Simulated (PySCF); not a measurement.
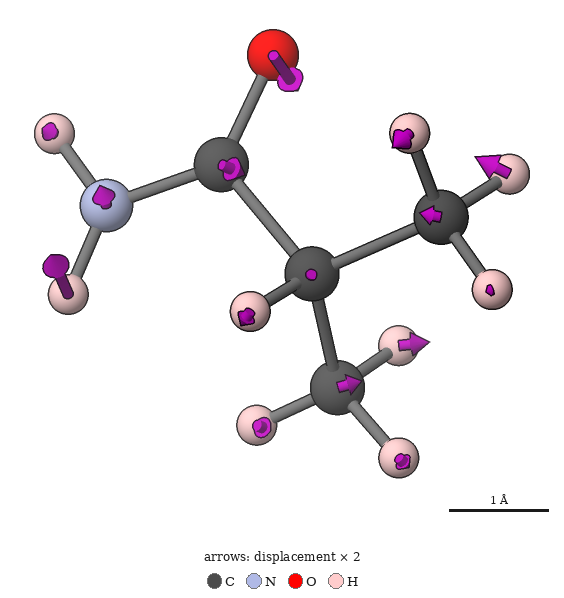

A relaxation of C4H9NO. The starting structure is drawn; purple arrows show the displacements, 2 times their true length. The two geometries are superimposed by the best rigid fit.

A ball-and-stick model, seen at a tilt.

The start comes from MMFF94s. Its atoms were then displaced at random by about 0.03 Å.

All numbers below come from PySCF, PBE0-D3(BJ)/def2-SVP geometry optimisation, gas phase. 

**What happened in the run?**

After 15 geometry steps the energy has fallen by 0.918 eV. An H atom moves most after the best rigid fit: 0.41 Å. By element the largest moves are H 0.41 Å, O 0.38 Å, C 0.17 Å, N 0.15 Å. Among the contacts that change: C–H 0.989 → 1.101 Å, C–N 1.287 → 1.360 Å, C–C 1.596 → 1.527 Å, C–H 1.035 → 1.100 Å. Bond angles that change, for instance: H–C–H 115.2° → 108.1°, C–N–H 111.6° → 118.5°, C–C–H 103.9° → 110.7°. Cost: 84 s on 1 thread of Arm Neoverse V2 (shared host).
